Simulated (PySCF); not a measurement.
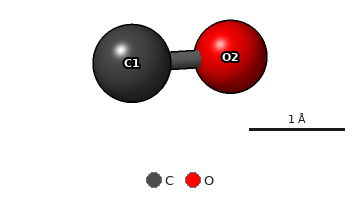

Fig. 1: The structure as given in the input (ball-and-stick view, seen at a tilt; atoms are numbered from 1 in the order of the input).

## Run report: CO, geometry relaxation

- system: CO, SMILES [C-]#[O+]
- method: PBE0-D3(BJ)/def2-SVP geometry optimisation, gas phase (PySCF 2.14.0)

**Input file**
```
{"job": {"xc": "PBE0", "basis": "def2-SVP", "d3": "d3bj", "grid": 1, "kind": "geom"}, "charge": 0, "multiplicity": 1}
C      0.566300    -0.006000    -0.005420
O     -0.560790     0.008540    -0.022880
```

The first line tells a small driver script what to run in PySCF; the rest is the geometry in Å.

Run on 1 CPU thread, shared host.

Launch command:
```bash
OMP_NUM_THREADS=1 python <driver script> task.json out
```

**Output**
```
step   0  E = -113.09639497  max force = 0.001935
step   1  E = -113.09639631  max force = 0.000209
optimisation converged
```

**Trajectory as extended XYZ (Å, eV, eV/Å), 2 frames, from step=0 to step=1**
```
2
Properties=species:S:1:pos:R:3:forces:R:3 step=0 energy=-3077.50966
C     0.5663   -0.0060   -0.0054    0.0995  -0.0013   0.0015
O    -0.5608    0.0085   -0.0229   -0.0995   0.0013  -0.0015
2
Properties=species:S:1:pos:R:3:forces:R:3 step=1 energy=-3077.50970
C     0.5666   -0.0060   -0.0054    0.0108  -0.0001   0.0001
O    -0.5611    0.0085   -0.0229   -0.0108   0.0001  -0.0001
```

**Key numbers**

| quantity | value |
| --- | --- |
| outcome | converged |
| total energy | −113.096396 hartree |
| dipole moment | 0.21 D |
| point group | C*v |
| wall time | 0.74 s |
| peak memory | 0.22 GiB |

Hardware used: one thread of Intel Xeon Platinum 8488C. The machine was shared with other jobs.
